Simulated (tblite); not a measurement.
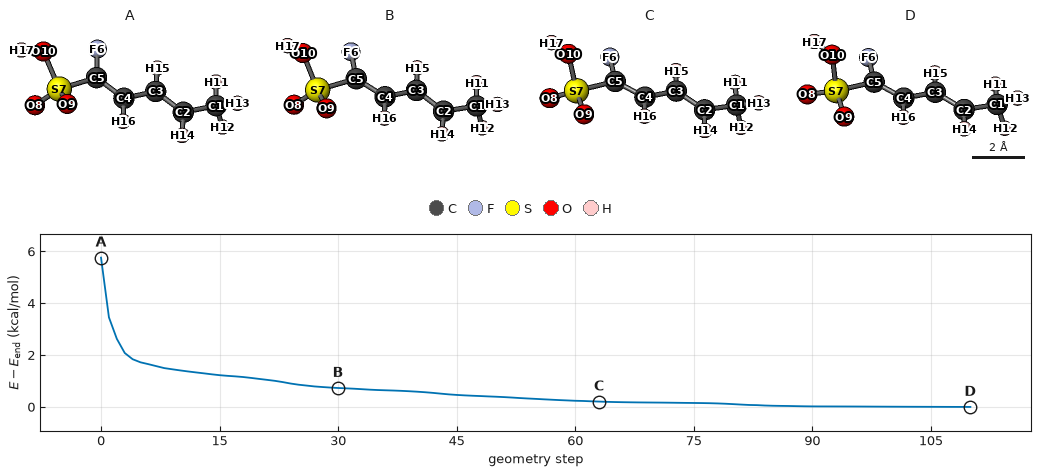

Frames of a relaxation of C5H7FO3S, marked on the history of the run. The picture is a ball-and-stick view, seen at a tilt.

All numbers below come from tblite 0.8.0, GFN2-xTB geometry optimisation, gas phase. 

### Describe the path.

The atom that moves furthest after the best rigid fit is H17 (0.75 Å). By element the largest moves are H 0.75 Å, O 0.67 Å, F 0.59 Å, C 0.27 Å, S 0.17 Å. Among the contacts that change: C5–S7 1.749 → 1.784 Å, O10–H17 0.984 → 0.959 Å, S7–O8 1.452 → 1.428 Å, C2–C3 1.353 → 1.335 Å. Bond angles that change, for instance: F6–C5–S7 120.7° → 111.0°, C5–C4–H16 120.7° → 114.8°, C4–C5–S7 118.3° → 123.2°. Among other motions, groups turn about C5–S7 by about 35°. After 110 geometry steps the energy has fallen by 5.76 kcal/mol. The run took 1 s on 1 thread of Intel(R) Xeon(R) CPU @ 2.60GHz, on a shared host. From step 0 to 30: H17 moves most (0.30 Å), energy −5.03 kcal/mol. From step 30 to 63: O and H atoms move most (0.34 Å), energy −0.52 kcal/mol. From step 63 to 110: H atoms move most (0.26 Å), energy −0.21 kcal/mol.
